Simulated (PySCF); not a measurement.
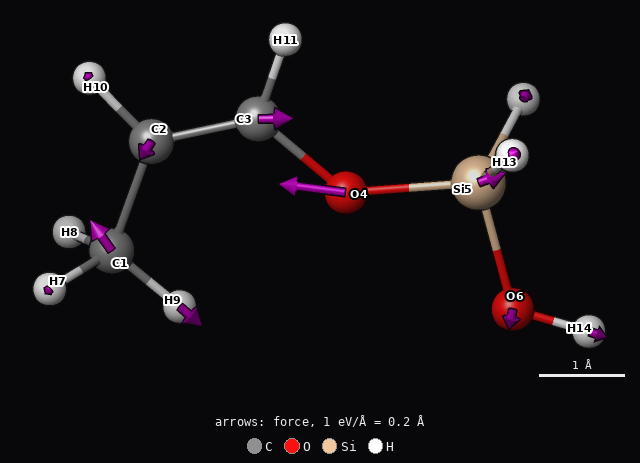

Starting geometry of C$_{3}$H$_{8}$O$_{2}$Si with the computed forces as purple arrows. Style: ball-and-stick. Shown at a tilt.

The start comes from GFN2-xTB. Its atoms were then displaced at random by about 0.01 Å.

The calculation used PBE0-D3(BJ)/def2-SVP geometry optimisation, gas phase in PySCF 2.14.0, density-fitted response routines. 

**What follows when this structure is relaxed?**

It isn't relaxed: the largest force vector, on an O atom, is 4.13 eV/Å. The final displacements have little in common with the starting forces (cosine between the two patterns −0.11). Over 24 geometry steps the energy falls by 48.2 kJ/mol. The largest move after the best rigid fit is that of an H atom, 1.50 Å. Largest moves by element: H 1.50 Å, O 1.26 Å, C 0.43 Å, Si 0.35 Å. Near-neighbour distances that change, for instance: O–Si 1.578 → 1.670 Å, C–H 1.048 → 1.098 Å, O–Si 1.607 → 1.655 Å, H–Si 1.455 → 1.486 Å. Among the angles between lasting bonds that change: O–Si–O 99.6° → 112.6°, O–Si–H 112.0° → 103.8°, C–O–Si 133.8° → 126.0°. Among other motions, groups turn about O–Si by about 115°, O–Si by about 100°. The run took 4.4 min on 1 thread of Arm Neoverse N1, with other jobs on the host.
